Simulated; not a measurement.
# Charge states of Zr_B in BN

Zr on a B site (Zr_B) in BN (P6₃mc), in a supercell of 128 atoms. The energies are r²SCAN results of an electronic-structure code. Formation energies are given with chemical potentials of the pure elements. For B that is the B-rich limit. Other conditions shift all charge states alike, by an amount that depends on the compounds of Zr too. Each straight piece belongs to one charge state, whose charge is the slope; dots mark the transition levels.

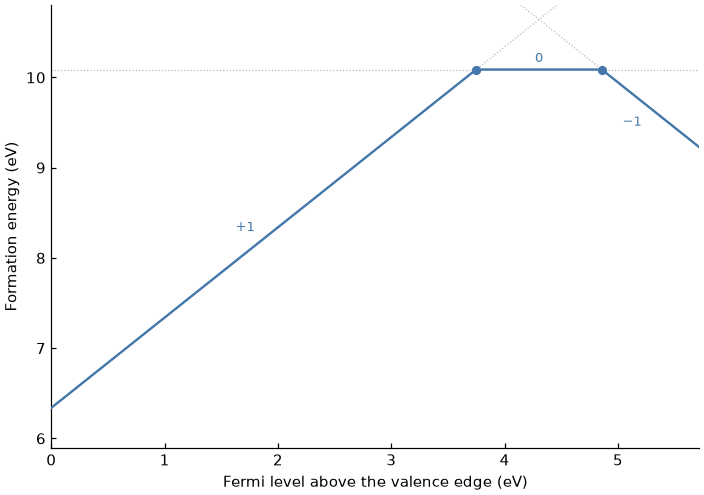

From the valence edge to the conduction edge the lowest charge state goes +1 → 0 → −1. The transition levels are ε(+1/0) = 3.75 eV and ε(0/−1) = 4.86 eV, counted from the valence edge.

Charge states from +1 to −1 were run. The corrections for finite cell size reach 0.71 eV. The gap is 5.72 eV in r²SCAN, as a rule still less than the measured one. Zr is taken from the pure element. If one of its compounds is more stable under these conditions, the defect costs more, by the same amount in every charge state.

Unless a measurement is named, the values are calculated.

Wall times in the study that this comes from, which may hold more runs than are used here, all on 4 threads of Arm Neoverse V2, shared host:

| run | level | formula | atoms | charge | k-mesh | cutoff | runs | wall time |
| --- | --- | --- | --- | --- | --- | --- | --- | --- |
| relaxation of atoms | r2SCAN | ZrB63N64 | 128 | -1 | 1×1×1 | 500 eV | 1 | 5.9 min |
| relaxation of atoms | r2SCAN, spin-polarised | ZrB63N64 | 128 | 0 | 1×1×1 | 500 eV | 1 | 17 min |
| relaxation of atoms | r2SCAN | ZrB63N64 | 128 | +1 | 1×1×1 | 500 eV | 1 | 4 min |
| relaxation of atoms | r2SCAN, spin-polarised | ZrB63N64 | 128 | -1 | 1×1×1 | 500 eV | 1 | 10 min |
| relaxation of atoms | r2SCAN | BN | 16 | 0 | 2×2×2 | 500 eV | 1 | 4.3 s |
| SCF and bands | r2SCAN | BN | 4 | 0 | 12×12×7 | 500 eV | 2 | 5.2 to 5.3 s each |
| SCF, from a saved state | r2SCAN | ZrB63N64 | 128 | -1 | 2×2×2 | 500 eV | 1 | 3.8 min |
| SCF, from a saved state | r2SCAN, spin-polarised | ZrB63N64 | 128 | 0 | 2×2×2 | 500 eV | 3 | 8.7 to 77 min each |
| SCF and fields at the nuclei, from a saved state | r2SCAN, spin-polarised | ZrB63N64 | 128 | 0 | 2×2×2 | 500 eV | 1 | 9.6 min |
| SCF, from a saved state | r2SCAN | ZrB63N64 | 128 | +1 | 2×2×2 | 500 eV | 1 | 3.4 min |
| SCF and fields at the nuclei, from a saved state | r2SCAN, spin-polarised | ZrB63N64 | 128 | -1 | 2×2×2 | 500 eV | 1 | 7.6 min |
| SCF | r2SCAN | BN | 16 | 0 | 4×4×4 | 500 eV | 1 | 5.9 s |
| place-levels (post-processing) | r2SCAN | ZrB63N64 | 128 | 0 | – | – | 1 | 0.58 s |

Each time is that of one step. Some steps read the files of earlier runs, which need not all be listed here.
